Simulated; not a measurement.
# K2SBr: one candidate of a structure search

Aim: relax a trial structure of K2SBr and see where it ends.

Program: an electronic-structure code. Level of theory: DFT PBE, scalar-relativistic, plane waves, PAW. These are calculated values, not measurements.

### 1 The starting structure

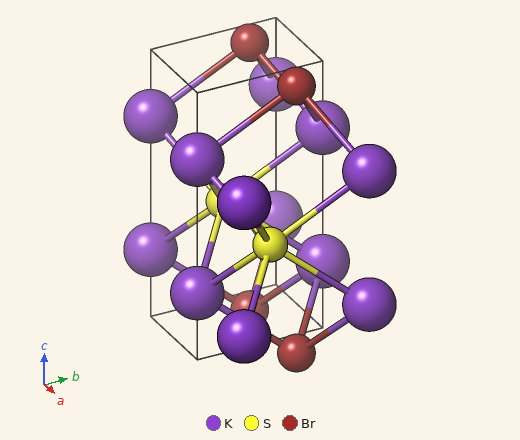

Start, viewed slightly off an axis; potassium purple, sulfur yellow, bromine red. 2×1×1 cells are drawn. Atoms on the faces are drawn again on the opposite ones.

Structure file:

```
K S Br
1.0
     4.87986    0.00000    0.00000
    -2.43993    4.22608    0.00000
     0.00000    0.00000    7.56378
K S Br
2 1 1
Direct
  0.00000 0.00000 0.75000
  0.00000 0.00000 0.25000
  0.66667 0.33333 0.50000
  0.33333 0.66667 0.00000
```

A structure generator made this guess: ordered mixture on the anion sites of nickel arsenide (P-6m2, No. 187). The dimensions are guesses.

### 2 The guess as it stands, on a coarse mesh

input.yaml

```yaml
crystal:
  lattice:
    - [4.87985612, 0.0, 0.0]
    - [-2.43992806, 4.22607936, 0.0]
    - [0.0, 0.0, 7.56377698]
  atoms:
    - { symbol: K, position: [0.0, 0.0, 0.75] }
    - { symbol: K, position: [0.0, 0.0, 0.25] }
    - { symbol: S, position: [0.66666667, 0.33333333, 0.5] }
    - { symbol: Br, position: [0.33333333, 0.66666667, 0.0] }
basis:
  ecutwfc: 420
kpoints:
  mp_grid: { grid: [6, 6, 2] }
hamiltonian:
  xc: pbe
scf:
  occupations: { method: gaussian, width: 0.1 }
  lower_state_search: "off"
output:
  forces: true
  stress: true
  eigenvalues: true
```

The run is started by

```sh
dft run input.yaml --threads 1 --pin off --max-ram 2048MiB --backend cpu --events-out ev --progress --plain --runs-dir out
```

Log, shortened:

```text
Warning: RAYON_NUM_THREADS=1 ignored (pool sized by the plan → 1); use --threads N
[...]
Pseudopotentials: kind: paw
Pseudopotential: K, paw, valence charge 9, recommended cutoff 420 eV (normal), K.paw
Pseudopotential: S, paw, valence charge 6, recommended cutoff 420 eV (normal), S.paw
Pseudopotential: Br, paw, valence charge 7, recommended cutoff 420 eV (normal), Br.paw
Functional definition: PBE
[...]
Crystal: 4 atoms, lattice volume = 155.985 Å³
Basis set: ecut = 420 eV, 3007 PW (Γ), exchange–correlation on 72×72×108 points (8 copies of the dense FFT grid, shifted against one another)
Bands: 20, of which v1, the nominal top of the filled ones, is band 16 counted from 1 (15 counted from 0)
Symmetry: 12 space group operations
[...]
Entropy (-TS):   -0.067158 eV (-16.789 meV/atom)
Fermi energy:    0.864575 eV
[...]
--- Forces (eV/Å), atoms counted from 1 ---
  atom   1  K      0.00000000     0.00000000    -0.03430611
  atom   2  K      0.00000000     0.00000000     0.03430611
  atom   3  S      0.00000000     0.00000000     0.00000000
  atom   4  Br     0.00000000    -0.00000000    -0.00000000
[...]
--- Stress (GPa, compression-positive) ---
       -1.552285       0.000000      -0.000000
        0.000000      -1.552285      -0.000000
       -0.000000      -0.000000       0.878972
  P = ⅓ Tr σ = -0.7419 GPa (-7.419 kbar)
--- Band table (eV; the first three rows and the last of 14) ---
  k-point 0: bands = ["-27.8403", "-27.8187", "-12.1488", "-11.3804", "-11.3018", "-11.3018", "-11.2655", "-11.2655", "-11.2474", "-9.0411", "-0.5343", "-0.0373", "-0.0373", "0.9036", "0.9650", "0.9650", "4.6211", "6.7719", "7.1164", "7.7499"]
[...]
```

Run time: 3.3 s. Hardware: 1 thread of Arm Neoverse V2, shared host; peak memory 0.34 GiB.

The probe gives pressure -0.7 GPa, largest force 0.03 eV/Å, gap on this mesh none (metal). The relaxation goes to the converged mesh at once.

[end of part 1 of 3]
